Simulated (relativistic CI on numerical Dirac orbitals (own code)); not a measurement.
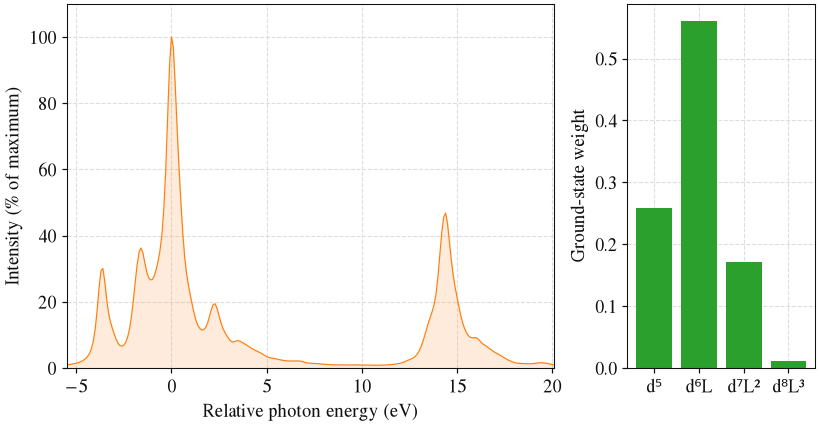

L₂,₃ X-ray absorption of nominal Co⁴⁺ (d⁵) with Δ = −1.2, U_dd = 9.8, U_pd = 9.6, 10Dq = 2 (ligand 0.5), V(eg) = 3.65, V(t2g) = −1.98 eV, final-state hopping scaled by 0.8. Charge-transfer multiplet model of a cubic metal–ligand cluster, up to 3 ligand holes (L), atomic integrals computed for Dirac–Coulomb–Breit ions and scaled by 0.8, 300 K, Voigt broadening (Lorentzian 0.4 eV, Gaussian 0.3 eV). Energies are counted from the highest peak in the lower part of the range.

Describe the spectrum and the ground state.

The main maxima lie at −3.6 eV (30), −1.6 eV (36), 0.0 eV (100), 2.3 eV (19) and 14.4 eV (47), heights in % of the largest. The features below about 11 eV belong to the L₃ edge, those above mostly to the L₂ edge. The ground state is 26 % d⁵, 56 % d⁶L, 17 % d⁷L² and 1 % d⁸L³, with 5.93 d electrons and S = 0.52.
